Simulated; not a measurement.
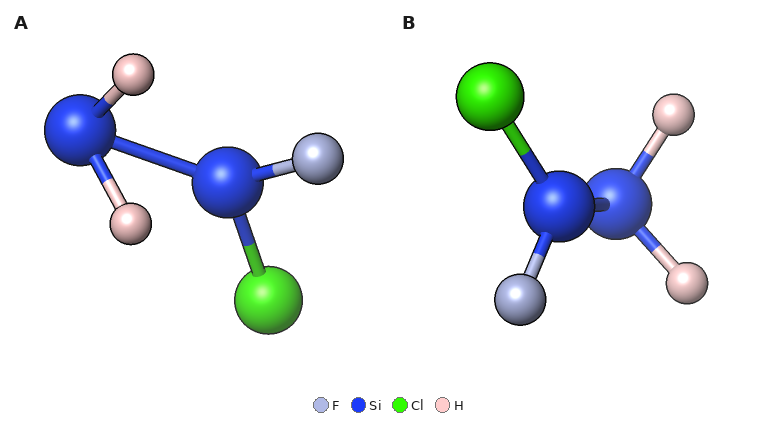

2 stationary structures of one formula. Geometries: PBE0-D4/def2-TZVP. Electronic energies: r2SCAN-D4/def2-TZVPP, without zero-point energy. No frequency run is at hand to confirm each as a minimum.

### Which structure is the most stable?

B is lowest (C1); A lies 3.3 kJ/mol above it (C1).

Of two timed runs behind this (r2SCAN-D4/def2-TZVPP; inputs of 6 atoms), the shorter took 4.6 s of wall time and the longer 5.5 s, on 2 threads of Arm Neoverse V1. The hosts were shared, and the program was a development build.
